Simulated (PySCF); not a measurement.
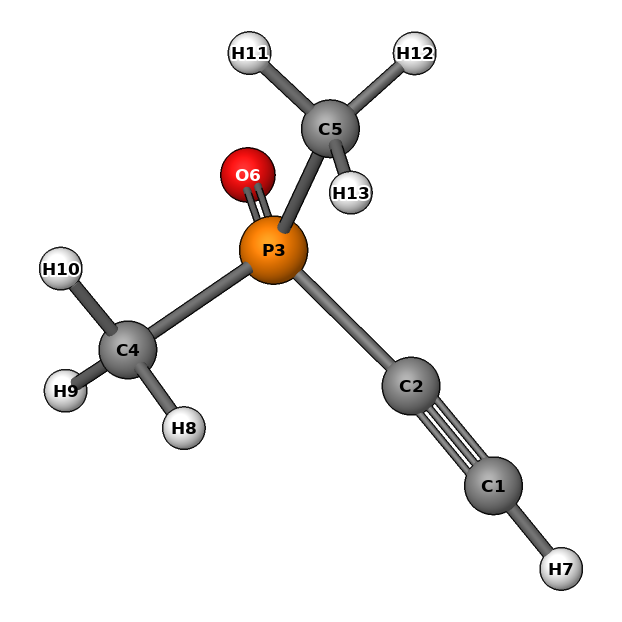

The questions are on ESP-fitted charges. Geometry: a distorted geometry made from a computed GFN2-xTB structure, not a minimum. Method: PBE0/pcSseg-1, gas phase (PySCF 2.14.0).

Which atom carries the highest charge (most positive or least negative)?

P3 (1.23 e).

And the lowest?

C4 (−0.81 e).

Give the ESP-fitted charges atom by atom.

| atom | value (e) |
| --- | --- |
| C1 | −0.20 |
| C2 | −0.37 |
| P3 | 1.23 |
| C4 | −0.81 |
| C5 | −0.72 |
| O6 | −0.66 |
| H7 | 0.27 |
| H8 | 0.23 |
| H9 | 0.24 |
| H10 | 0.20 |
| H11 | 0.19 |
| H12 | 0.21 |
| H13 | 0.19 |

The PBE0/pcSseg-1 NMR shielding run behind this (13 atoms in its input) needed 15 s of wall time on one thread of Arm Neoverse V1, with a peak memory of 0.7 GiB. The host was shared with other jobs.
